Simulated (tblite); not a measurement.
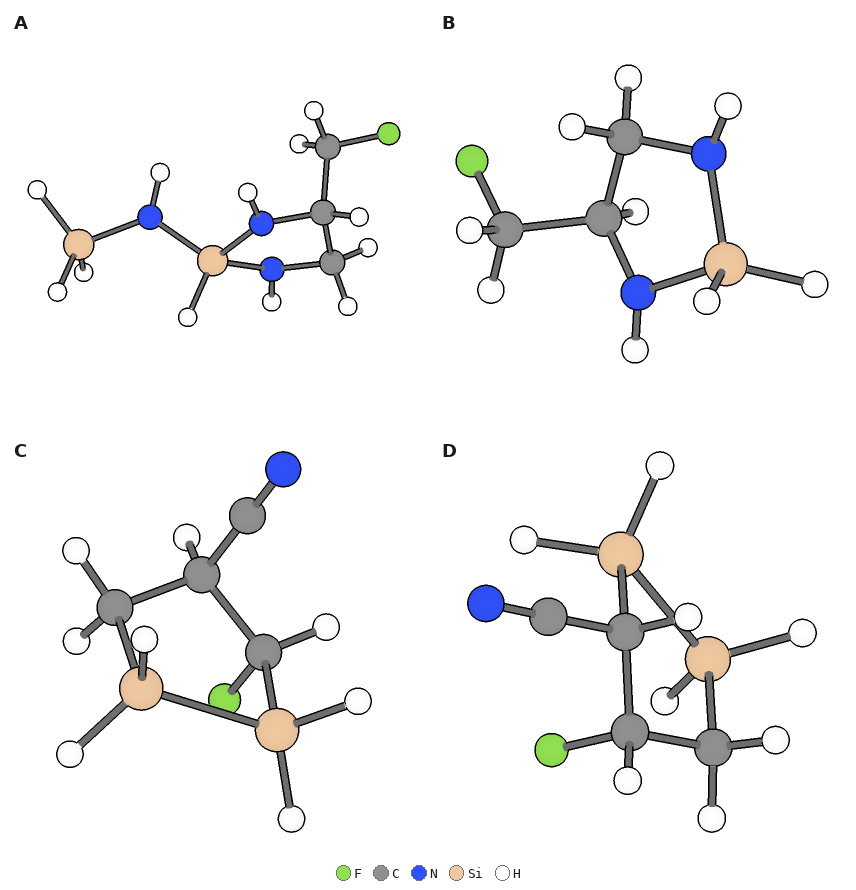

Simulated data, not a measurement (program: tblite).

Match each picture to its SMILES.
(1) N#C[C@@H]1C[SiH2][SiH2][C@H]1F
(2) N#C[C@@H]1[SiH2][SiH2]C[C@@H]1F
(3) FC[C@H]1CN[SiH2]N1
(4) FC[C@@H]1CN[Si@H](N[SiH3])N1

Answer. A is (4), B is (3), C is (1), D is (2).

Time and hardware: 4 timed runs behind this (inputs of 16 to 21 atoms) took 0.39 to 1.8 s of wall time each, on one thread of Intel Xeon Platinum 8259CL or Intel Xeon Platinum 8488C. The hosts were shared with other jobs.
